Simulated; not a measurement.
# K3SbI: one candidate of a structure search

The task: take a trial cell of K3SbI to zero force and stress.

Computed with an electronic-structure code (DFT PBE, scalar-relativistic, plane waves, PAW, unless a step's input says otherwise).

## Step 1: The system as given

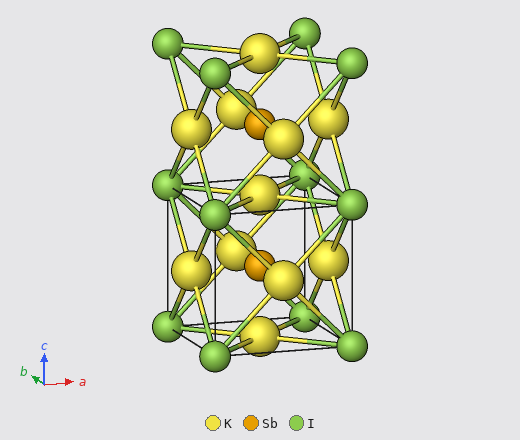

Start, viewed slightly off an axis; potassium yellow, antimony amber, iodine green. 1×1×2 cells are drawn. Atoms on the faces are drawn again on the opposite ones.

As a file:

```cif
data_structure
_symmetry_space_group_name_H-M 'P 1'
_symmetry_Int_Tables_number 1
_cell_length_a 5.3040
_cell_length_b 5.3040
_cell_length_c 5.3040
_cell_angle_alpha 90.000
_cell_angle_beta 90.000
_cell_angle_gamma 90.000
_cell_volume 149.21
loop_
_atom_site_label
_atom_site_type_symbol
_atom_site_fract_x
_atom_site_fract_y
_atom_site_fract_z
_atom_site_occupancy
K1 K 0.50000 0.50000 0.00000 1
K2 K 0.00000 0.50000 0.50000 1
K3 K 0.50000 0.00000 0.50000 1
Sb1 Sb 0.50000 0.50000 0.50000 1
I1 I 0.00000 0.00000 0.00000 1
```

The cell is invented: species swapped into a database cell of PrCoO3 (Pm-3m, No. 221), with I on the Pr sites, Sb on the Co sites and K on the O sites. Its size is a rough estimate.

## Step 2: A first look at the guess

Contents of input.yaml:

```yaml
crystal:
  lattice:
    - [5.30395774, 0.0, 0.0]
    - [0.0, 5.30395774, 0.0]
    - [0.0, 0.0, 5.30395774]
  atoms:
    - { symbol: K, position: [0.5, 0.5, 0.0] }
    - { symbol: K, position: [0.0, 0.5, 0.5] }
    - { symbol: K, position: [0.5, 0.0, 0.5] }
    - { symbol: Sb, position: [0.5, 0.5, 0.5] }
    - { symbol: I, position: [0.0, 0.0, 0.0] }
basis:
  ecutwfc: 420
kpoints:
  mp_grid: { grid: [4, 4, 4] }
hamiltonian:
  xc: pbe
scf:
  occupations: { method: gaussian, width: 0.1 }
  lower_state_search: "off"
output:
  forces: true
  stress: true
  eigenvalues: true
```

Run with:

```console
$ dft run input.yaml --threads 1 --pin off --max-ram 2048MiB --backend cpu --events-out ev --progress --plain --runs-dir out
```

Further runs follow: coarse relaxation; full relaxation.

Q: Predict the outcome of this session. Wanted: conventional cell; volume; energy over the elements; gap on the mesh.

**Answer**, as computed:

| quantity | value |
| --- | --- |
| symmetry at the end (tolerance 0.05 Å) | space group Pm-3m (No. 221) |
| conventional cell | a = 6.658 Å, b = 6.658 Å, c = 6.658 Å, α = 90.00°, β = 90.00°, γ = 90.00° |
| volume | 59.02 Å³/atom |
| energy over the elements | -0.55 eV/atom |
| gap on the mesh | none (metal) |

In words: The space group Pm-3m (No. 221) is kept, and the volume per atom grows by 97.8 % from the first guess. A negative formation energy is needed for stability but isn't enough; other structures and compounds were not set against it here. No finished test with a distortion of lower symmetry is shown, so the end may be a saddle point. The runs treat I, Sb without spin-orbit coupling. The final runs have no spin polarisation, so no magnetic state was tried and one may lie lower.

Wall-clock times with 5 atoms in the input, where recorded: PBE single point, 3.4 s; PBE cell relaxation (2 runs), 48 to 54 s each. They ran on one thread of Arm Neoverse V2. Each time covers all that its run computed. The hosts were shared, and the program was a development build.
